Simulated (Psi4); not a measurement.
**WSClOF (SMILES [O]=[W]([F])(=[S])[Cl]): methods side by side**

WSClOF: 5 atoms, total charge 0, spin state singlet. As SMILES, `[O]=[W]([F])(=[S])[Cl]`. Geometry: optimised at PBE0/def2-TZVP.

Each level gives the HOMO–LUMO gap (eV). The values are calculated.

| level | kind | program | value (eV) | CPU time |
| --- | --- | --- | --- | --- |
| PBE-D4/def2-TZVPP (density fitting, core potential) | GGA | Psi4 | 3.09 | 63 s |
| r2SCAN-D4/def2-TZVPP (density fitting, core potential) | meta-GGA | Psi4 | 3.42 | 2.5 min |
| B3LYP-D4/def2-TZVPP (density fitting, core potential) | global hybrid | Psi4 | 4.59 | 65 s |
| PBE0-D4/def2-TZVPP (density fitting, core potential) | global hybrid | Psi4 | 5.03 | 59 s |
| wB97M-V/def2-TZVPP (density fitting, core potential) | range-separated hybrid | Psi4 | 9.20 | 3.1 min |

The values span 3.09 to 9.20 eV. Orbital gaps aren't excitation energies; they tend to grow with the share of exact exchange. CPU times are rough (shared hosts): they show what a rung costs within a factor of a few.

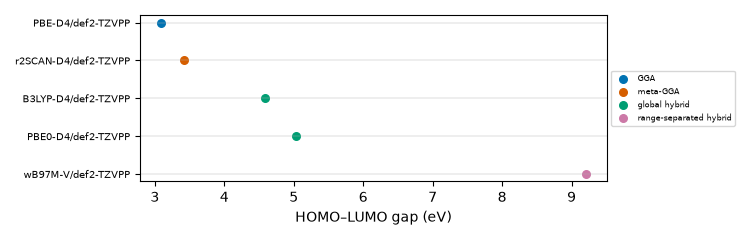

The values of the table, level by level.

Hardware for the timed runs behind this: 2 threads of AMD EPYC 7R43 (Zen 3). The machines were shared with other jobs.
